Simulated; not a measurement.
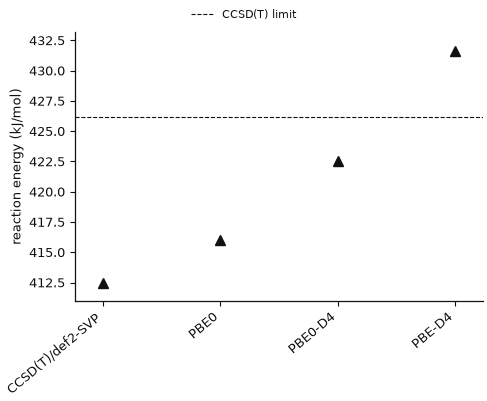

Electronic reaction energy of C₂H₅ClGe (C[CH2][Ge][Cl]) [singlet] → CH₃ClGe ([CH3][Ge][Cl]) [singlet] + CH₂ ([CH2]) [triplet] (SMILES in brackets) at several levels (functionals in def2-TZVPP unless a basis is named), isolated molecules at PBE0-D4 triple-zeta geometries, minima by their frequencies, no zero-point or thermal terms. The line is frozen-core CCSD(T) at the basis limit (MP2 extrapolated from triple and quadruple zeta, plus CCSD(T) less MP2 in a smaller set). No dispersion term is added to PBE0. The distance of CCSD(T)/def2-SVP to the limit includes basis error. The limit lies 12.7 kJ/mol from CCSD(T)/def2-TZVPP, so the line itself is uncertain by a part of that.

What range do the values span, the line included?

From 412.5 kJ/mol (CCSD(T)/def2-SVP) to 431.7 kJ/mol (PBE-D4).

Give the values.

```tsv
level	kJ/mol	less CCSD(T) limit
CCSD(T)/def2-SVP	412.5	−13.6
PBE0	416.0	−10.1
PBE0-D4	422.5	−3.6
PBE-D4	431.7	5.5
CCSD(T) limit	426.1	0.0
```

Caveats: no scalar relativity up to krypton; outer-core shells are correlated without core-valence functions, which makes the correlated values less sure; one conformer of each flexible molecule; other spin states of the triplet species weren't compared here.
